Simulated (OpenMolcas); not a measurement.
## Run report: GeNH4O, single-point calculation (part 1 of 3)

System: GeNH4O, multiplicity 2.
Method: CASSCF/ANO-R1, sfX2C (OpenMolcas 26.06).

The geometry comes from this level: PBE0-D4/def2-TZVP.

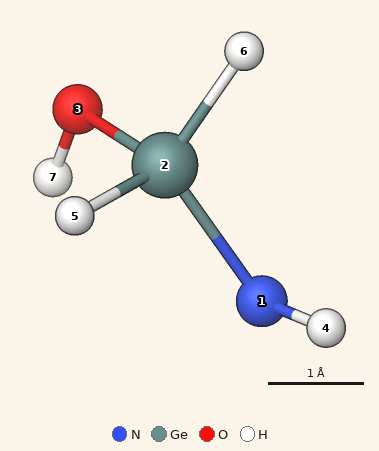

Fig. 1: The structure (ball-and-stick view, seen at a tilt; atoms are numbered from 1 in the order of the input). Sticks mark near contacts. Bond lengths as drawn: Ge–H 1.54 Å, Ge–N 1.86 Å, Ge–O 1.77 Å, H–N 1.03 Å and H–O 0.96 Å.

Input file
```
* GeH4NO CASSCF

&GATEWAY
  Coord=struct.xyz
  Basis=ANO-R0
  Group=NoSym

&SEWARD

&RASSCF
  FileOrb=$CurrDir/step1.RasOrb
  Alter=1
  1 21 25
  Spin=2
  Nactel=3 0 0
  Inactive=24
  Ras2=3
  OrbListing=Nothing
>>> COPY $Project.RunFile RUNFIL1
>>> COPY $Project.RasOrb INPORB

&GATEWAY
  Coord=struct.xyz
  Basis=ANO-R1
  Group=NoSym
  RICD

&SEWARD
>>> COPY $Project.RunFile RUNFIL2

&EXPBAS

&RASSCF
  FileOrb=$Project.ExpOrb
  Spin=2
  Nactel=3 0 0
  Inactive=24
  Ras2=3
  OrbListing=Nothing
```

File struct.xyz
```
7

N     -1.180000    -0.629600    -0.704300
Ge     0.091800     0.357900     0.227300
O      1.488100    -0.708500     0.454200
H     -2.073700    -0.127300    -0.724700
H      0.468500     1.575300    -0.644200
H     -0.348300     0.758200     1.642900
H      1.614800    -1.294000    -0.296700
```

Machine: 1 thread of Intel Xeon @ 2.50GHz (Skylake/Cascade Lake), 160 GiB of memory available, shared host.

Launched with:
```bash
export MOLCAS_MEM=1860
pymolcas step2.inp > step2.log
```

Log
```
--- Start Module: gateway ---

                                              &GATEWAY

                       available to each process: 1.9 GB of memory, 1 thread

++    Symmetry information:
      ---------------------

                    Character Table for C1

                             E
                    a        1  x, y, xy, Rz, z, xz, Ry, yz, Rx, I
--

++    Basis set information:
      ----------------------

      Basis set label: N.ANO-R...2S1P.

      Electronic valence basis set:
      ------------------
      Associated Effective Charge   7.000000 au
      Associated Actual Charge      7.000000 au
      Nuclear Model: Finite nucleus - Gaussian distribution
        Gaussian exponent, Xi/bohr**(-2):  6.28656E+08

      Shell  nPrim  nBasis  Cartesian Spherical Contaminant
         s      13       2        X
         p       8       1        X

      Basis set label: GE.ANO-R...4S3P1D.

      Electronic valence basis set:
      ------------------
      Associated Effective Charge  32.000000 au
      Associated Actual Charge     32.000000 au
      Nuclear Model: Finite nucleus - Gaussian distribution
        Gaussian exponent, Xi/bohr**(-2):  2.52356E+08

      Shell  nPrim  nBasis  Cartesian Spherical Contaminant
         s      20       4        X
         p      15       3        X
         d       9       1                 X

      Basis set label: O.ANO-R...2S1P.

      Electronic valence basis set:
      ------------------
      Associated Effective Charge   8.000000 au
      Associated Actual Charge      8.000000 au
      Nuclear Model: Finite nucleus - Gaussian distribution
        Gaussian exponent, Xi/bohr**(-2):  5.86314E+08

      Shell  nPrim  nBasis  Cartesian Spherical Contaminant
         s      13       2        X
         p       8       1        X

      Basis set label: H.ANO-R...1S.

      Electronic valence basis set:
      ------------------
      Associated Effective Charge   1.000000 au
      Associated Actual Charge      1.000000 au
      Nuclear Model: Finite nucleus - Gaussian distribution
        Gaussian exponent, Xi/bohr**(-2):  2.12482E+09

      Shell  nPrim  nBasis  Cartesian Spherical Contaminant
         s       7       1        X
--

++    Molecular structure info:
      -------------------------

                    ************************************************
                    **** Cartesian Coordinates / bohr, angstrom ****
                    ************************************************

     Center  Label                x              y              z                     x              y              z
        1      N1              -2.229877      -1.189772      -1.330934             -1.180000      -0.629600      -0.704300
        2      GE2              0.173477       0.676333       0.429535              0.091800       0.357900       0.227300
        3      O3               2.812101      -1.338871       0.858314              1.488100      -0.708500       0.454200
        4      H4              -3.918725      -0.240562      -1.369485             -2.073700      -0.127300      -0.724700
        5      H5               0.885337       2.976886      -1.217362              0.468500       1.575300      -0.644200
        6      H6              -0.658192       1.432790       3.104631             -0.348300       0.758200       1.642900
        7      H7               3.051530      -2.445306      -0.560682              1.614800      -1.294000      -0.296700

                    ***************************************
                    *    InterNuclear Distances / bohr    *
                    ***************************************

               1 N1            2 GE2           3 O3            4 H4            5 H5            6 H6
    1 N1       0.000000
    2 GE2      3.515353        0.000000
    3 O3       5.498780        3.347721        0.000000
    4 H4       1.937703        4.563254        7.174496        0.000000
    5 H5       5.203699        2.917457        5.162035        5.783954        0.000000
    6 H6       5.387232        2.901731        4.977046        5.783502        4.842141        0.000000
    7 H7       5.482965        4.359856        1.815233        7.355237        5.875694        6.498937

               7 H7
    7 H7       0.000000

                    *******************************************
                    *    InterNuclear Distances / angstrom    *
                    *******************************************

               1 N1            2 GE2           3 O3            4 H4            5 H5            6 H6
    1 N1       0.000000
    2 GE2      1.860245        0.000000
    3 O3       2.909829        1.771538        0.000000
    4 H4       1.025388        2.414770        3.796580        0.000000
    5 H5       2.753679        1.543852        2.731631        3.060736        0.000000
    6 H6       2.850800        1.535530        2.633739        3.060498        2.562351        0.000000
    7 H7       2.901460        2.307136        0.960580        3.892224        3.109283        3.439089

               7 H7
    7 H7       0.000000

                    **************************************
                    *    Valence Bond Angles / degree    *
                    **************************************
                          Atom centers                 Phi
                      5 H5       2 GE2      6 H6       112.63
--

            Nuclear Potential Energy            203.94855753 au

--- Stop Module: gateway /rc=_RC_ALL_IS_WELL_ ---

--- Start Module: seward ---

                                              &SEWARD

                       available to each process: 1.9 GB of memory, 1 thread

               SEWARD will generate:
                  Multipole Moment integrals up to order  2
                  Kinetic Energy integrals
                  Nuclear Attraction integrals (finite nuclei - Gaussian type)
                  One-Electron Hamiltonian integrals
                  Velocity integrals
                  Relativistic X2C integrals
                  Orbital angular momentum around (  0.2402   0.1265   0.2483 )
                  Velocity quadrupole around (  0.2402   0.1265   0.2483 )
                  Atomic mean-field integrals
                  Two-Electron Repulsion integrals

                   Integrals are discarded if absolute value <: 1.00E-14
                   Integral cutoff threshold is set to       <: 1.00E-16

            Nuclear Potential Energy            203.94855753 au

      Basis set specifications :
      Symmetry species         a
      Basis functions           32

--- Stop Module: seward /rc=_RC_ALL_IS_WELL_ ---
--- Module seward spent 3 seconds ---

--- Start Module: rasscf ---

                                              &RASSCF

                       available to each process: 1.9 GB of memory, 1 thread

      Header of the ONEINT file:
      --------------------------

      OrdInt status: non-squared

      Cartesian coordinates in angstrom:
      -----------------------------------------------------
      No.  Label        X            Y            Z
      -----------------------------------------------------
       1   N1        -1.18000000  -0.62960000  -0.70430000
       2   GE2        0.09180000   0.35790000   0.22730000
       3   O3         1.48810000  -0.70850000   0.45420000
       4   H4        -2.07370000  -0.12730000  -0.72470000
       5   H5         0.46850000   1.57530000  -0.64420000
       6   H6        -0.34830000   0.75820000   1.64290000
       7   H7         1.61480000  -1.29400000  -0.29670000
      -----------------------------------------------------
      Nuclear repulsion energy =  203.94855753

++    Wave function specifications:
      -----------------------------

      Number of closed shell electrons          48
      Number of electrons in active shells       3
      Max number of holes in RAS1 space          0
      Max nr of electrons in RAS3 space          0
      Number of inactive orbitals               24
      Number of active orbitals                  3
      Number of secondary orbitals               5
      Spin quantum number                      0.5
      State symmetry                             1
--

++    Orbital specifications:
      -----------------------

      Symmetry species                           1
                                                 a
      Frozen orbitals                            0
      Inactive orbitals                         24
      Active orbitals                            3
      RAS1 orbitals                              0
      RAS2 orbitals                              3
      RAS3 orbitals                              0
      Secondary orbitals                         5
      Deleted orbitals                           0
      Number of basis functions                 32
--

++    CI expansion specifications:
      ----------------------------

      Number of CSFs                             8
      Number of determinants                     9
      Number of root(s) required                 1
      Root chosen for geometry opt.              1
      CI root used                               1

      highest root included in the CI            1
      max. size of the explicit Hamiltonian      8
--

++    Optimization specifications:
      ----------------------------

      RASSCF algorithm: Conventional
      Maximum number of macro iterations       200
      Maximum number of SX iterations          100
      Threshold for RASSCF energy            1.000E-08
      Threshold for max MO rotation          1.000E-01
      Threshold for max BLB element          1.000E-04
      Level shift parameter                  5.000E-01
      Make Quasi-Newton update
--

      The MO-coefficients are taken from the file:
      step1.RasOrb
      Title: RASSCF canonical orbitals for CASPT2

      Total molecular charge    0.00

      Molecular orbitals exchanged:
        In symmetry  1 :  21  25

      ************************************************************************************************************************
      *                                            Wave function control section                                             *
      ************************************************************************************************************************

                                         RASSCF iterations: Energy and convergence statistics
                                         ----------------------------------------------------

          iter iter root      energy       change     param      element    value   shift minimum  type update hh:mm:ss
 Nr of preliminary CI iterations:   1
      Total energies have been shifted. Add                -2000.00 au
        1   1    6    1  -228.19326296    0.00E+00   4.71E-01*  19  25 1  6.81E-04*  0.25   0.00    SX    NO    0:00:00
        2   1    6    1  -228.19705246   -3.79E-03*  1.40E-01*  24  27 1 -2.56E-03*  0.23   0.00    SX    NO    0:00:00
        3   1    6    1  -228.19819132   -1.14E-03*  7.83E-02   27  30 1 -1.53E-03*  0.22   0.00    SX    NO    0:00:00
        4   1    7    1  -228.19885734   -6.66E-04* -5.96E-02   24  25 1  1.22E-03*  0.21   0.00    SX    NO    0:00:00
        5   1    7    1  -228.19931864   -4.61E-04* -1.50E-01*  24  25 1  1.07E-03*  0.21   2.50    QN   YES    0:00:00
        6   1    6    1  -228.19993305   -6.14E-04* -1.82E-02   24  27 1  2.33E-03*  0.20   1.05    QN   YES    0:00:00
        7   1    6    1  -228.19995676   -2.37E-05* -1.62E-02   24  27 1  1.46E-03*  0.19   1.93    LS   YES    0:00:00
        8   1    6    1  -228.19996387   -7.11E-06* -1.29E-02   24  27 1  6.78E-04*  0.19   1.04    QN   YES    0:00:00
        9   1    5    1  -228.19997081   -6.94E-06* -4.80E-03   22  27 1  4.30E-04*  0.19   1.21    QN   YES    0:00:00
       10   1    5    1  -228.19997220   -1.39E-06* -3.72E-03   22  27 1  2.84E-04*  0.19   1.78    LS   YES    0:00:00
       11   1    5    1  -228.19997253   -3.34E-07*  1.55E-03   25  30 1  2.24E-04*  0.20   1.02    QN   YES    0:00:00
       12   1    5    1  -228.19997287   -3.38E-07*  1.12E-03   25  30 1  9.03E-05   0.19   1.72    LS   YES    0:00:00
       13   1    5    1  -228.19997294   -7.26E-08* -4.29E-04   22  27 1 -4.88E-05   0.19   1.01    QN   YES    0:00:00
       14   1    4    1  -228.19997298   -3.76E-08* -4.03E-04   21  26 1  3.77E-05   0.19   1.94    LS   YES    0:00:00
       15   1    4    1  -228.19997299   -1.17E-08*  8.84E-05   21  26 1  3.17E-05   0.19   1.00    QN   YES    0:00:00
       16   1    4    1  -228.19997300   -9.39E-09   2.58E-04   21  26 1  2.76E-05   0.19   2.49    QN   YES    0:00:00
      Convergence after 16 iterations
       17   1    4    1  -228.19997301   -1.39E-08*  2.58E-04   17  28 1 -1.63E-05   0.19   2.49    QN   YES    0:00:00

      ************************************************************************************************************************
                                                      Wave function printout:
                       occupation of active orbitals, and spin coupling of open shells (u,d: Spin up or down)
      ************************************************************************************************************************

      Note: transformation to natural orbitals
      has been made, which may change the order of the CSFs.

      printout of CI-coefficients larger than  0.05 for root  1
      energy=   -2228.199973
      conf/sym  111     Coeff  Weight
             1  2u0   0.99551 0.99104
             8  0u2   0.08879 0.00788

      Natural orbitals and occupation numbers for root  1
      sym 1:   1.982734   1.000185   0.017081

      ************************************************************************************************************************
      *                                                    Final results                                                     *
      ************************************************************************************************************************

++    Final optimization conditions:
      ------------------------------

      Average CI energy                           -2228.19997301
      RASSCF energy for state  1                  -2228.19997301
      Super-CI energy                                -0.00000000
      RASSCF energy change                           -0.00000001
      Max change in MO coefficients              -2.236E-04
      Max non-diagonal density matrix element     2.578E-04
      Maximum BLB matrix element                 -1.628E-05
      (orbital pair  17,  28 in symmetry   1)
      Norm of electronic gradient            5.115E-05
--

      Final state energy(ies):
      ------------------------

::    RASSCF root number  1 Total energy:  -2228.19997301
      Von Neumann Entropy (Root   1) =  0.57105

      Mulliken population analysis for root number:  1
      -----------------------------------------------

++    Molecular charges:
      ------------------

      Mulliken charges per centre
      ---------------------------

                N1      GE2     O3      H4      H5      H6      H7
      Total    7.4102 31.4662  8.5007  0.7076  1.1396  1.1189  0.6568

      N-E     -0.4102  0.5338 -0.5007  0.2924 -0.1396 -0.1189  0.3432

      Total electronic charge=   51.000000

      Total            charge=   -0.000000
--

      Expectation values of various properties for root number:  1
      -----------------------------------------------------------

++    Molecular properties:
      ---------------------

      Charge (e):
                      =   -0.0000
      Dipole Moment (debye):
      Origin of the operator (angstrom)=    0.1271    0.0669    0.1314
                   X= -1.0222E+00               Y= -1.0396E+00               Z= -1.2014E+00           Total=  1.8892E+00
      Quadrupole Moment (debye*angstrom):
      Origin of the operator (angstrom)=    0.1271    0.0669    0.1314
                  XX= -3.5921E+01              XY= -2.1935E+00              XZ= -1.2564E+00              YY= -3.9970E+01
                  YZ=  3.1781E-01              ZZ= -3.9941E+01
      In traceless form (debye*angstrom)
                  XX=  4.0343E+00              XY= -3.2902E+00              XZ= -1.8846E+00              YY= -2.0392E+00
                  YZ=  4.7672E-01              ZZ= -1.9951E+00
--

      Mulliken spin population analysis for root number:  1
      ---------------------------------------------------

++    Molecular charges:
      ------------------

      Mulliken spin population per centre
      ---------------------------

                N1      GE2     O3      H4      H5      H6      H7
      Total    0.9673 -0.0144 -0.0008 -0.0002  0.0399  0.0083 -0.0001

      Total electronic spin=    1.000000
--

      LoProp population analysis for root number:  1
      -----------------------------------------------

++    LoProp analysis:
      ----------------

++    Static properties:
      ------------------

      LoProp Charges per center

                   N1       GE2      O3       H4       H5       H6       H7
      Nuclear      7.0000  32.0000   8.0000   1.0000   1.0000   1.0000   1.0000
      Electronic  -7.3188 -31.5655  -8.4171  -0.7813  -1.1108  -1.0892  -0.7174

      Total       -0.3188   0.4345  -0.4171   0.2187  -0.1108  -0.0892   0.2826
--

      Natural Bond Order analysis for root number:  1
```

Timing: the OpenMolcas run behind this (7 atoms in its input) needed 23 s of wall time on one thread of Intel Xeon Platinum 8259CL (Skylake/Cascade Lake). The machine was shared, so the time is rough.
